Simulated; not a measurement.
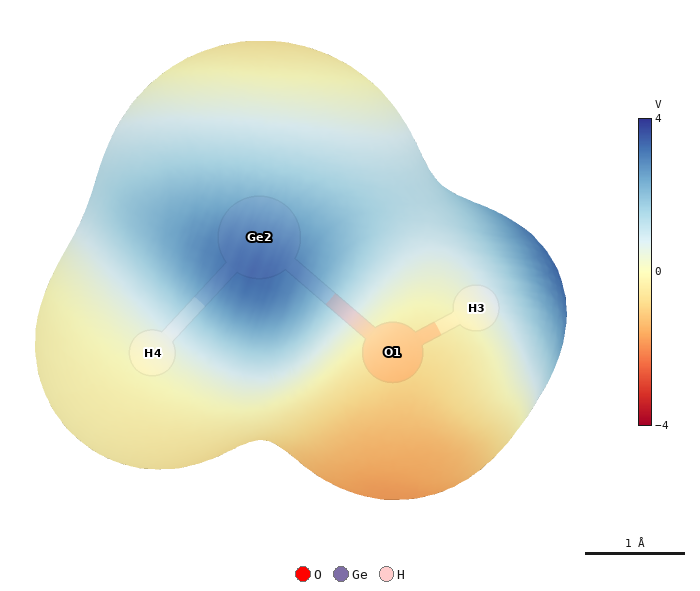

GeH$_{2}$O. The molecular electrostatic potential painted on the density surface at 0.004 e/bohr³, seen across its widest extent; the colour scale runs from red (negative) to blue (positive).

Geometry: PBE0-D4/def2-TZVP.

Computed with an electronic-structure code, RKS PBE0-D4/def2-TZVPP.

Describe the electrostatic potential map.

The most negative region (about −1.8 V) lies over O1, the most positive (about +3.3 V) over Ge2 and H3. O1 is a likely acceptor of a hydrogen bond.

The PBE0-D4/def2-TZVPP single point behind this (4 atoms in its input) took 1.1 s (wall time) on 2 threads of AMD EPYC 7R13. The host was shared, and the program was a development build.
